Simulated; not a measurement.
GeSi: single-point calculation

System: GeSi (slab, 4 atoms in the cell).
Method: DFT PBE+D3(BJ), scalar-relativistic, plane waves, PAW, PAW set soft_1, no spin polarisation.

Figures and captions count atoms from 1; the log counts them from 0 in places.

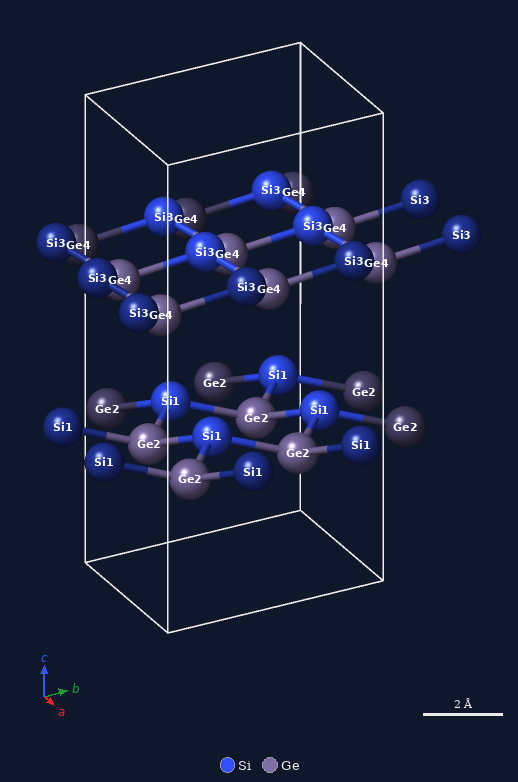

Fig. 1: The structure (ball-and-stick view of the 2 × 2 repeat of the cell, with the vacuum cut short, seen slightly off an axis; neighbours outside the cell are drawn fainter; atoms are numbered from 1 in the order of the input). Near neighbours in the crystal (not all of them lie inside the picture): Si has 3 Ge at 2.34 Å; Ge has 3 Si at 2.34 Å.

Summary

| quantity | value |
| --- | --- |
| outcome | converged |
| electrons treated | 36 |
| free energy | −9860.1448 eV |
| work function, top face | 4.59 eV |
| work function, bottom face | 4.51 eV |
| Fermi energy | −0.460 eV |
| gap on the k-point mesh | 0.17 eV |
| work function (upper face) | 4.59 eV |
| largest force (length of the vector) | 0.147 eV/Å |
| hardware | 1 thread of Arm Neoverse V1, 24 GiB of memory available, shared host |
| wall time | 21 s |
| peak memory | 0.47 GiB |

The input
```yaml
crystal:
  lattice:
    - [3.9206516688, 0.0, 0.0]
    - [-1.9603258344, 3.3953839446, 0.0]
    - [0.0, 0.0, 18.6760188852]
  atoms:
    - { symbol: Si, position: [0.3333333333, 0.6666666667, 0.2724354411] }
    - { symbol: Ge, position: [0.6666666667, 0.3333333333, 0.2409507094] }
    - { symbol: Si, position: [1.1666666667, 0.6666666667, 0.5234530413] }
    - { symbol: Ge, position: [0.8333333333, 1.0, 0.4919683097] }
basis:
  ecutwfc: 420
kpoints:
  mp_grid: { grid: [9, 9, 1] }
hamiltonian:
  xc: pbe
  pseudopotentials: { kind: paw, paw: { folder: soft_1 } }
  dispersion: d3bj
scf:
  occupations: { method: gaussian, width: 0.1 }
output:
  forces: true
  eigenvalues: true
efield:
  axis: 3
  dipole_correction: true
  ramp_width: 0.04
```

Launch command:
```bash
dft run input.yaml --threads 1 --pin off --max-ram 3072MiB --backend cpu --events-out ev --progress --plain --runs-dir out
```

The program's output
```
Engine: dft, aarch64-unknown-linux-gnu
Pseudopotentials: kind: paw
Pseudopotential: Si, paw, valence charge 4, recommended cutoff 420 eV (normal), [file]
Pseudopotential: Ge, paw, valence charge 14, recommended cutoff 420 eV (normal), [file]
Functional definition: PBE
  parameter kappa = 0.804
  parameter beta = 0.06672455060314922
  exchange = pbe_x(kappa = kappa, mu = beta*pi^2/3)
  correlation = pbe_c(beta = beta)
Crystal: 4 atoms, lattice volume = 248.617 Å³
Basis set: ecut = 420 eV, 4935 PW (Γ), exchange–correlation on 54×54×250 points (8 copies of the dense FFT grid, shifted against one another)
Bands: 22, of which v1, the nominal top of the filled ones, is band 18 counted from 1 (17 counted from 0)
Symmetry: 1 space group operations
Space group: P1 (ITA 1), of the structure as read, at distance tolerance 6.3e-5 Å
k-points: 41 of 81 (time reversal used)
Non-local potential: Si, projectors of the file, l = 0: 2, l = 1: 2, l = 2: 1
Non-local potential: Ge, projectors of the file, l = 0: 2, l = 1: 2, l = 2: 3, l = 3: 1
PAW form: soft (Blöchl's): semilocal exchange-correlation on the pseudo side does not see the compensation charge
PAW one-centre angular grid: Si, 110 points (default); XC on 64 Gauss nodes
PAW one-centre angular grid: Ge, 590 points (default); XC on 64 Gauss nodes
Initial density: superposition of atomic densities (neutral atoms: chi_scale 0, normalization atom)
Initial wavefunctions: pseudopotential atomic-orbital guess
Functional: x = pbe(κ = 0.804, μ = 0.2195149727645171), c = pbe(β = 0.06672455060314922)
SCF iter   1: F=—  HF=-9860.512330 eV  |F-HF|=—  |Δ(HF+E_count)|=         —  Δρ=2.26e-2  dr2=1.36e0  ethr=3.10e-3  p=-0.000 e·Å  D=-1.01e-6 V/Å  ΔV_dip=0.00 eV  dr2_dipole=5.93e-4  V_vac-E_F(+/−)=5.71/5.71 eV  ⟨swp⟩=7.6  Hψ=4963  notcnv=0
efield: sawtooth ramp at fractional position 0.8622 (placed from the atoms, in the widest stretch of the axis that holds none; the zero of the levels goes with the place), width 0.0400; the density the first Hamiltonian is built on has a dipole p = -0.000 e·Å; the dipole correction subtracts the counter field D = -1.01e-6 V/Å, which shifts the + side's vacuum level by +0.00 eV against the − side's; the planar-averaged density in the ramp window peaks in size at 7.8e-7 e/Å³
preconditioner: auto → LDOS  [insulator: Δε(μ)=0.164 eV  Ē_g=7.307 eV  σ=0.100 eV  W_gap=0.75  n_scr=40 (ndim 8)  ℏωp=9.4 eV  f_vac=0.496  D(μ)=0.29/eV (n_scr^D=2)  ε∞_Penn≈2.7  β→1.0]
SCF iter   2: F=—  HF=-9860.220031 eV  |F-HF|=—  |Δ(HF+E_count)|=   2.92e-1  Δρ=6.19e-3  dr2=2.13e-1  ethr=3.10e-3  p=-0.008 e·Å  D=-5.56e-3 V/Å  ΔV_dip=0.10 eV  dr2_dipole=3.36e-3  V_vac-E_F(+/−)=4.22/4.12 eV  ⟨swp⟩=3.0  Hψ=1884  notcnv=0
SCF iter   3: F=—  HF=-9860.154171 eV  |F-HF|=—  |Δ(HF+E_count)|=   6.59e-2  Δρ=2.13e-3  dr2=5.24e-2  ethr=5.91e-4  p=0.002 e·Å  D=1.24e-3 V/Å  ΔV_dip=-0.02 eV  dr2_dipole=4.31e-3  V_vac-E_F(+/−)=4.67/4.69 eV  ⟨swp⟩=3.1  Hψ=1705  notcnv=0
SCF iter   4: F=—  HF=-9860.145960 eV  |F-HF|=—  |Δ(HF+E_count)|=   8.21e-3  Δρ=7.37e-4  dr2=6.53e-3  ethr=1.46e-4  p=-0.009 e·Å  D=-6.54e-3 V/Å  ΔV_dip=0.12 eV  dr2_dipole=3.86e-4  V_vac-E_F(+/−)=4.61/4.49 eV  ⟨swp⟩=2.0  Hψ=1361  notcnv=0
SCF iter   5: F=—  HF=-9860.144826 eV  |F-HF|=—  |Δ(HF+E_count)|=   1.13e-3  Δρ=1.86e-4  dr2=2.72e-4  ethr=1.81e-5  p=-0.007 e·Å  D=-5.01e-3 V/Å  ΔV_dip=0.09 eV  dr2_dipole=5.63e-5  V_vac-E_F(+/−)=4.61/4.51 eV  ⟨swp⟩=2.0  Hψ=1066  notcnv=0
SCF iter   6: F=—  HF=-9860.144783 eV  |F-HF|=—  |Δ(HF+E_count)|=   4.34e-5  Δρ=5.98e-5  dr2=3.86e-5  ethr=7.56e-7  p=-0.006 e·Å  D=-4.01e-3 V/Å  ΔV_dip=0.07 eV  dr2_dipole=6.42e-6  V_vac-E_F(+/−)=4.59/4.52 eV  ⟨swp⟩=2.0  Hψ=1221  notcnv=0
SCF iter   7: F=—  HF=-9860.144757 eV  |F-HF|=—  |Δ(HF+E_count)|=   2.54e-5  Δρ=1.68e-5  dr2=5.85e-7  ethr=1.07e-7  p=-0.006 e·Å  D=-4.30e-3 V/Å  ΔV_dip=0.08 eV  dr2_dipole=3.78e-9  V_vac-E_F(+/−)=4.59/4.51 eV  ⟨swp⟩=2.0  Hψ=1081  notcnv=0
SCF iter   8: F=-9860.144758 eV  HF=-9860.144758 eV  |F-HF|=3.72e-8  |Δ(HF+E_count)|=   6.76e-7  Δρ=4.68e-6  dr2=8.26e-8  ethr=2.78e-10  p=-0.006 e·Å  D=-4.28e-3 V/Å  ΔV_dip=0.08 eV  dr2_dipole=1.44e-8  V_vac-E_F(+/−)=4.59/4.51 eV  ⟨swp⟩=8.2  Hψ=4674  notcnv=0
SCF 1 converged in 8 iterations: F = -9860.144758 eV  dr2 = 8.26e-8
  greatest PAW one-centre occupation: 0.998 electrons in one spin orbital (limit 2), on the Ge atom at site 3 (counted from 0), in its partial waves of l = 2
SCF converged after 8 iterations
Free energy (F): -9860.144758 eV
Harris-Foulkes:  -9860.144758 eV  (|F-HF|=3.72e-8)
Internal energy: -9860.143452 eV  (E = F + TS)
E sigma→0 (E₀):  -9860.144105 eV
Entropy (-TS):   -0.001306 eV (-0.327 meV/atom)
Fermi energy:    -0.459687 eV
Dipole field:    D = -0.004427 V/Å  (p = -0.006082 e·Å, saw-weighted, corrected)
Work function:   Φ+ = 4.5947 eV   Φ− = 4.5120 eV
Levels:          The Fermi level and band energies are counted from a zero that moves with the ramp; work functions are not
--- Per-component energies (eV) ---
  E_band       = -582.074894
  E_kinetic    = 261.413839
  E_local      = -14051.724392  (includes V_loc(G=0)·N_el)
  E_nonlocal   = 479.367194
  E_hartree    = 6765.870768
  E_xc         = -253.044408
  E_vxc        = -221.090194  (∫ρ·V_xc dr)
  E_paw        = -5047.011364  (= ΣΔE_a)
  E_vpaw       = -581.748408  (= ΣTr[D̂ρ^β])
  E_aug_tail   = 0.000115  (compensation charges beyond the density's cutoff)
  E_efield     = 0.000013  (sawtooth field / dipole correction)
  E_vefield    = -0.026002  (∫n·V_field dr)
  E_ewald      = 1985.846211
  E_disp       = -0.861428  (pairwise vdW)
  E_smearing   = -0.001306  (= −TS)
  E_closure    = 0.000000  (closes the sum)
  Σ components = -9860.144758   (vs F -9860.144758, Δ=0.00e0)
--- Forces (eV/Å), atoms counted from 1 ---
  atom   1  Si     0.00314269     0.00230008     0.14658119
  atom   2  Ge    -0.00187542    -0.00066732     0.02874288
  atom   3  Si    -0.00008561    -0.00035727    -0.04829183
  atom   4  Ge    -0.00118263    -0.00127563    -0.12686427
  max |Σ_I F_I| component: 1.68e-4 eV/Å
--- Band table (eV; the first three rows and the last of 41) ---
  k-point 0: bands = ["-24.8504", "-24.8279", "-24.8202", "-24.8199", "-24.7987", "-24.7985", "-24.7790", "-24.7787", "-24.7591", "-24.7590", "-11.7765", "-11.7125", "-4.0569", "-3.4094", "-1.2566", "-1.2473", "-1.2360", "-1.2270", "0.8043", "0.8342", "1.6625", "2.8578"]
  k-point 1: bands = ["-24.8496", "-24.8272", "-24.8206", "-24.8200", "-24.7991", "-24.7985", "-24.7790", "-24.7778", "-24.7591", "-24.7580", "-11.6356", "-11.5721", "-4.0074", "-3.4667", "-2.3889", "-2.2868", "-1.5162", "-1.4990", "1.5685", "1.6995", "1.8332", "2.8280"]
  k-point 2: bands = ["-24.8477", "-24.8253", "-24.8218", "-24.8200", "-24.8002", "-24.7985", "-24.7793", "-24.7751", "-24.7595", "-24.7553", "-11.2194", "-11.1576", "-4.6685", "-4.6107", "-3.1406", "-2.5620", "-2.0392", "-2.0180", "1.4997", "1.5263", "1.8515", "2.5883"]
  k-point 40: bands = ["-24.8445", "-24.8234", "-24.8221", "-24.8205", "-24.8021", "-24.7987", "-24.7793", "-24.7710", "-24.7594", "-24.7513", "-10.0724", "-10.0214", "-6.9622", "-6.9200", "-3.2675", "-3.2263", "-2.1026", "-1.5891", "0.6559", "0.9137", "2.0236", "2.0507"]
```

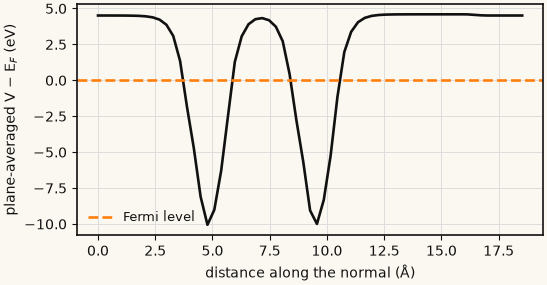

Fig. 2: Plane average of the electrostatic potential energy of an electron across the cell, from the Fermi level. The vacuum level lies 4.59 eV above the Fermi level on the upper side and 4.51 eV on the lower.

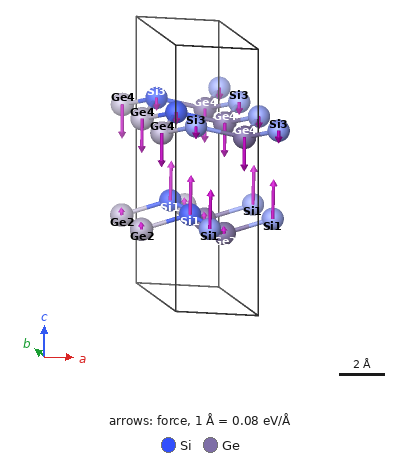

Fig. 3: Forces on the atoms as pink arrows (ball-and-stick view of the 1 × 2 repeat of the cell, with the vacuum cut short, seen slightly off an axis; neighbours outside the cell are drawn fainter; atoms are numbered from 1 in the order of the input). The largest act on Si1 (0.15 eV/Å); Ge4 (0.13 eV/Å); Si3 (0.05 eV/Å). The geometry is not a stationary point of this energy.

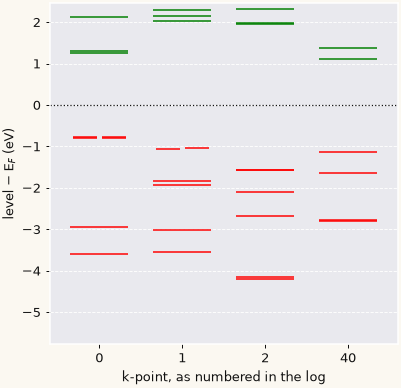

Fig. 4: Kohn–Sham levels near the Fermi level (dotted) at the few k-points that the log prints; levels within 0.02 eV of each other stand side by side. Among these points the highest filled and lowest empty levels are 1.88 eV apart; the gap on the full mesh, 0.17 eV, has an edge at a point that isn't printed.
